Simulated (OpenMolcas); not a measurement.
**Run report: C3H9P, excited-state calculation (part 1 of 3)**

System: C3H9P, SMILES CP(C)C.
Method: CASSCF/ANO-XS-VDZ, DKH2 (OpenMolcas 26.06).

The geometry comes from this level: PBE0-D4/def2-TZVP.

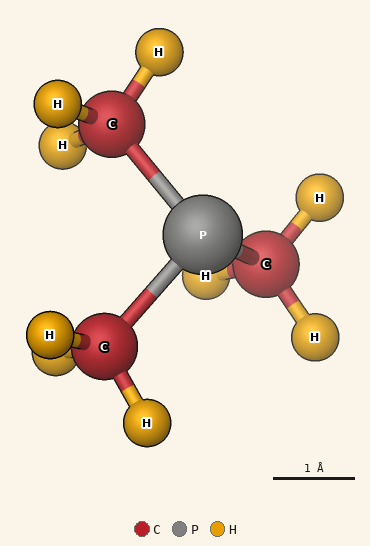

The input geometry (ball-and-stick view, seen at a tilt). Bond lengths as drawn: C–H 1.09 Å and C–P 1.84 Å.

## The input
```
&GATEWAY
COORD
13
bohr
C     -0.95958403     2.69219832    -1.09611674
P      1.21637891    -0.01381390    -1.24264611
C      2.24847173    -0.08936515     2.07516495
C     -1.09874346    -2.60498746    -1.17329316
H     -1.98254947     2.85206915    -2.88152998
H      0.12007320     4.43189909    -0.83620381
H     -2.32734890     2.51730417     0.44510609
H      0.65548930    -0.06487430     3.39370246
H      3.36667937    -1.79130919     2.41085590
H      3.45749961     1.53880398     2.45860928
H     -0.11194738    -4.40629330    -0.96999642
H     -2.13072290    -2.65563212    -2.95995362
H     -2.45369599    -2.40599930     0.37630116
BASIS = ANO-XS-VDZ
GROUP = NoSym
RICD
&SEWARD
RELATIVISTIC = R02E00
&RASSCF
FILEORB = $CurrDir/step2.RasOrb
SPIN = 1
NACTEL = 4 0 0
INACTIVE = 19
RAS2 = 4
CIROOT = 6 6 1
ORBLISTING = Nothing
&RASSI
NROFJOBIPHS = 1 all
```

Run as:
```bash
export MOLCAS_MEM=1860
pymolcas step9.input > step9.log
```

## Log
```
--- Start Module: gateway ---

                                              &GATEWAY

                       available to each process: 1.9 GB of memory, 1 thread

++    Symmetry information:
      ---------------------

                    Character Table for C1

                             E
                    a        1  x, y, xy, Rz, z, xz, Ry, yz, Rx, I
--

++    Basis set information:
      ----------------------

      Basis set label: C.ANO-XS...3S2P.

      Electronic valence basis set:
      ------------------
      Associated Effective Charge   6.000000 au
      Associated Actual Charge      6.000000 au
      Nuclear Model: Finite nucleus - Gaussian distribution
        Gaussian exponent, Xi/bohr**(-2):  6.80775E+08

      Shell  nPrim  nBasis  Cartesian Spherical Contaminant
         s       8       3        X
         p       4       2        X

      Basis set label: P.ANO-XS...4S3P.

      Electronic valence basis set:
      ------------------
      Associated Effective Charge  15.000000 au
      Associated Actual Charge     15.000000 au
      Nuclear Model: Finite nucleus - Gaussian distribution
        Gaussian exponent, Xi/bohr**(-2):  4.11175E+08

      Shell  nPrim  nBasis  Cartesian Spherical Contaminant
         s      11       4        X
         p       7       3        X

      Basis set label: C.ANO-XS...3S2P.

      Electronic valence basis set:
      ------------------
      Associated Effective Charge   6.000000 au
      Associated Actual Charge      6.000000 au
      Nuclear Model: Finite nucleus - Gaussian distribution
        Gaussian exponent, Xi/bohr**(-2):  6.80775E+08

      Shell  nPrim  nBasis  Cartesian Spherical Contaminant
         s       8       3        X
         p       4       2        X

      Basis set label: H.ANO-XS...2S.

      Electronic valence basis set:
      ------------------
      Associated Effective Charge   1.000000 au
      Associated Actual Charge      1.000000 au
      Nuclear Model: Finite nucleus - Gaussian distribution
        Gaussian exponent, Xi/bohr**(-2):  2.12482E+09

      Shell  nPrim  nBasis  Cartesian Spherical Contaminant
         s       4       2        X
--

++    Molecular structure info:
      -------------------------

                    ************************************************
                    **** Cartesian Coordinates / bohr, angstrom ****
                    ************************************************

     Center  Label                x              y              z                     x              y              z
        1      C1              -0.959584       2.692198      -1.096117             -0.507790       1.424650      -0.580040
        2      P2               1.216379      -0.013814      -1.242646              0.643680      -0.007310      -0.657580
        3      C3               2.248472      -0.089365       2.075165              1.189840      -0.047290       1.098130
        4      C4              -1.098743      -2.604987      -1.173293             -0.581430      -1.378500      -0.620880
        5      H5              -1.982549       2.852069      -2.881530             -1.049120       1.509250      -1.524840
        6      H6               0.120073       4.431899      -0.836204              0.063540       2.345260      -0.442500
        7      H7              -2.327349       2.517304       0.445106             -1.231580       1.332100       0.235540
        8      H8               0.655489      -0.064874       3.393702              0.346870      -0.034330       1.795870
        9      H9               3.366679      -1.791309       2.410856              1.781570      -0.947920       1.275770
       10      H10              3.457500       1.538804       2.458609              1.829630       0.814300       1.301040
       11      H11             -0.111947      -4.406293      -0.969996             -0.059240      -2.331710      -0.513300
       12      H12             -2.130723      -2.655632      -2.959954             -1.127530      -1.405300      -1.566340
       13      H13             -2.453696      -2.405999       0.376301             -1.298440      -1.273200       0.199130

                    ***************************************
                    *    InterNuclear Distances / bohr    *
                    ***************************************

               1 C1            2 P2            3 C3            4 C4            5 H5            6 H6
    1 C1       0.000000
    2 P2       3.475455        0.000000
    3 C3       5.299599        3.475456        0.000000
    4 C4       5.299575        3.475454        5.299499        0.000000
    5 H5       2.063908        4.596996        7.149993        5.786074        0.000000
    6 H6       2.063922        4.596895        5.783423        7.149609        3.331703        0.000000
    7 H7       2.068027        4.670447        5.512708        5.510586        3.361170        3.361146
    8 H8       5.510752        4.670432        2.068027        5.512437        7.405832        6.196753
    9 H9       7.149633        4.596886        2.063902        5.783442        8.842203        7.733833
   10 H10      5.785933        4.597014        2.063907        7.149900        7.735366        5.510373
   11 H11      7.150033        4.597028        5.786230        2.063928        7.735434        8.842250
   12 H12      5.783143        4.596895        7.149510        2.063905        5.510252        7.733660
   13 H13      5.512894        4.670438        5.510292        2.068027        6.203445        7.406167

               7 H7            8 H8            9 H9           10 H10          11 H11          12 H12
    7 H7       0.000000
    8 H8       4.925362        0.000000
    9 H9       7.406097        3.361118        0.000000
   10 H10      6.202913        3.361167        3.331694        0.000000
   11 H11      7.405857        6.203124        5.510821        7.735662        0.000000
   12 H12      6.196157        7.405670        7.733956        8.842078        3.331696        0.000000
   13 H13      4.925405        4.924694        6.196291        7.405384        3.361172        3.361134

              13 H13
   13 H13      0.000000

                    *******************************************
                    *    InterNuclear Distances / angstrom    *
                    *******************************************

               1 C1            2 P2            3 C3            4 C4            5 H5            6 H6
    1 C1       0.000000
    2 P2       1.839132        0.000000
    3 C3       2.804427        1.839132        0.000000
    4 C4       2.804414        1.839131        2.804374        0.000000
    5 H5       1.092173        2.432625        3.783613        3.061859        0.000000
    6 H6       1.092180        2.432572        3.060456        3.783410        1.763061        0.000000
    7 H7       1.094353        2.471494        2.917200        2.916077        1.778654        1.778642
    8 H8       2.916164        2.471486        1.094353        2.917056        3.918998        3.279180
    9 H9       3.783423        2.432567        1.092170        3.060466        4.679092        4.092568
   10 H10      3.061784        2.432635        1.092173        3.783564        4.093379        2.915964
   11 H11      3.783635        2.432642        3.061941        1.092184        4.093415        4.679117
   12 H12      3.060308        2.432572        3.783358        1.092171        2.915900        4.092477
   13 H13      2.917298        2.471489        2.915921        1.094353        3.282722        3.919175

               7 H7            8 H8            9 H9           10 H10          11 H11          12 H12
    7 H7       0.000000
    8 H8       2.606389        0.000000
    9 H9       3.919138        1.778627        0.000000
   10 H10      3.282440        1.778653        1.763056        0.000000
   11 H11      3.919011        3.282552        2.916201        4.093536        0.000000
   12 H12      3.278865        3.918912        4.092633        4.679026        1.763058        0.000000
   13 H13      2.606412        2.606036        3.278936        3.918760        1.778656        1.778636

              13 H13
   13 H13      0.000000

                    **************************************
                    *    Valence Bond Angles / degree    *
                    **************************************
                          Atom centers                 Phi
                      5 H5       1 C1       6 H6       107.63
                      5 H5       1 C1       7 H7       108.87
                      6 H6       1 C1       7 H7       108.87
                      8 H8       3 C3       9 H9       108.87
                      8 H8       3 C3      10 H10      108.87
                      9 H9       3 C3      10 H10      107.63
                     11 H11      4 C4      12 H12      107.63
                     11 H11      4 C4      13 H13      108.87
                     12 H12      4 C4      13 H13      108.87
--

            Nuclear Potential Energy            177.94867253 au

--- Stop Module: gateway /rc=_RC_ALL_IS_WELL_ ---

--- Start Module: seward ---

                                              &SEWARD

                       available to each process: 1.9 GB of memory, 1 thread

               SEWARD will generate:
                  Multipole Moment integrals up to order  2
                  Kinetic Energy integrals
                  Nuclear Attraction integrals (finite nuclei - Gaussian type)
                  One-Electron Hamiltonian integrals
                  Velocity integrals
                  Relativistic Douglas-Kroll-Hess integrals:
                    - Parametrization         : EXP
                    - DKH order of Hamiltonian: 2
                    - DKH order of Properties : 0
                         - multipole moment operators
                         - electric potential operators
                         - contact operators
                  Orbital angular momentum around (  0.5068  -0.0058  -0.5178 )
                  Velocity quadrupole around (  0.5068  -0.0058  -0.5178 )
                  RI decomposed two-electron repulsion integrals stored Cholesky style
                   - acCD auxiliary basis
                   - CD Threshold:   1.00E-04

                   Integrals are discarded if absolute value <: 1.00E-14
                   Integral cutoff threshold is set to       <: 1.00E-16

            Nuclear Potential Energy            177.94867253 au

      Basis set specifications :
      Symmetry species         a
      Basis functions           58

--- Stop Module: seward /rc=_RC_ALL_IS_WELL_ ---

--- Start Module: rasscf ---

                                              &RASSCF

                       available to each process: 1.9 GB of memory, 1 thread

      Header of the ONEINT file:
      --------------------------

      OrdInt status: non-squared

      Cartesian coordinates in angstrom:
      -----------------------------------------------------
      No.  Label        X            Y            Z
      -----------------------------------------------------
       1   C1        -0.50779000   1.42465000  -0.58004000
       2   P2         0.64368000  -0.00731000  -0.65758000
       3   C3         1.18984000  -0.04729000   1.09813000
       4   C4        -0.58143000  -1.37850000  -0.62088000
       5   H5        -1.04912000   1.50925000  -1.52484000
       6   H6         0.06354000   2.34526000  -0.44250000
       7   H7        -1.23158000   1.33210000   0.23554000
       8   H8         0.34687000  -0.03433000   1.79587000
       9   H9         1.78157000  -0.94792000   1.27577000
      10   H10        1.82963000   0.81430000   1.30104000
      11   H11       -0.05924000  -2.33171000  -0.51330000
      12   H12       -1.12753000  -1.40530000  -1.56634000
      13   H13       -1.29844000  -1.27320000   0.19913000
      -----------------------------------------------------
      Nuclear repulsion energy =  177.94867253

++    Wave function specifications:
      -----------------------------

      Number of closed shell electrons          38
      Number of electrons in active shells       4
      Max number of holes in RAS1 space          0
      Max nr of electrons in RAS3 space          0
      Number of inactive orbitals               19
      Number of active orbitals                  4
      Number of secondary orbitals              35
      Spin quantum number                      0.0
      State symmetry                             1
--

++    Orbital specifications:
      -----------------------

      Symmetry species                           1
                                                 a
      Frozen orbitals                            0
      Inactive orbitals                         19
      Active orbitals                            4
      RAS1 orbitals                              0
      RAS2 orbitals                              4
      RAS3 orbitals                              0
      Secondary orbitals                        35
      Deleted orbitals                           0
      Number of basis functions                 58
--

++    CI expansion specifications:
      ----------------------------

      Number of CSFs                            20
      Number of spin combinations               21
      Number of determinants                    36
      Number of root(s) required                 6
      Root chosen for geometry opt.              6
      CI roots used                              1     2     3     4     5     6
      weights                                0.167 0.167 0.167 0.167 0.167 0.167
      highest root included in the CI            6
      max. size of the explicit Hamiltonian     20
--

++    Optimization specifications:
      ----------------------------

      RASSCF algorithm: LK RI/DF
      Maximum number of macro iterations       200
      Maximum number of SX iterations          100
      Threshold for RASSCF energy            1.000E-08
      Threshold for max MO rotation          1.000E-01
      Threshold for max BLB element          1.000E-04
      Level shift parameter                  5.000E-01
      Make Quasi-Newton update
--

      The MO-coefficients are taken from the file:
      step2.RasOrb
      Title: RASSCF average (pseudo-natural) orbitals

      Total molecular charge    0.00

      ************************************************************************************************************************
      *                                            Wave function control section                                             *
      ************************************************************************************************************************

                                         RASSCF iterations: Energy and convergence statistics
                                         ----------------------------------------------------

          iter iter root      energy       change     param      element    value   shift minimum  type update hh:mm:ss
 Nr of preliminary CI iterations:   1
        1   1    3    0  -459.97304450    0.00E+00  -1.02E-05   10  56 1  4.33E-06   0.32   0.00    SX    NO    0:00:00
        2   1    2    0  -459.97304450   -4.15E-10  -8.67E-06   22  25 1  2.52E-06   0.32   0.00    SX    NO    0:00:00
        3   1    2    0  -459.97304450   -1.92E-10  -7.31E-06   22  25 1  2.13E-06   0.32   0.00    SX    NO    0:00:00
        4   1    2    0  -459.97304450   -1.08E-10  -6.17E-06   22  25 1  1.80E-06   0.32   0.00    SX    NO    0:00:00
      Convergence after  4 iterations
        5   1    2    0  -459.97304450   -6.69E-11  -6.17E-06   22  25 1  1.52E-06   0.32   0.00    SX    NO    0:00:00

      ************************************************************************************************************************
                                                      Wave function printout:
                       occupation of active orbitals, and spin coupling of open shells (u,d: Spin up or down)
      ************************************************************************************************************************

      Note: transformation to natural orbitals
      has been made, which may change the order of the CSFs.

      printout of CI-coefficients larger than  0.05 for root  1
      energy=    -460.331194
      conf/sym  1111     Coeff  Weight
             1  2200  -0.99324 0.98653
             2  2ud0  -0.06937 0.00481
             6  2020   0.05347 0.00286

      printout of CI-coefficients larger than  0.05 for root  2
      energy=    -460.012997
      conf/sym  1111     Coeff  Weight
             3  2u0d   0.99454 0.98910
             7  20ud   0.07332 0.00538
```

Cost: the OpenMolcas run behind this (13 atoms in its input) needed 5.7 s on one thread of Intel Xeon Platinum 8259CL (Skylake/Cascade Lake). The host was shared, so the time is rough.
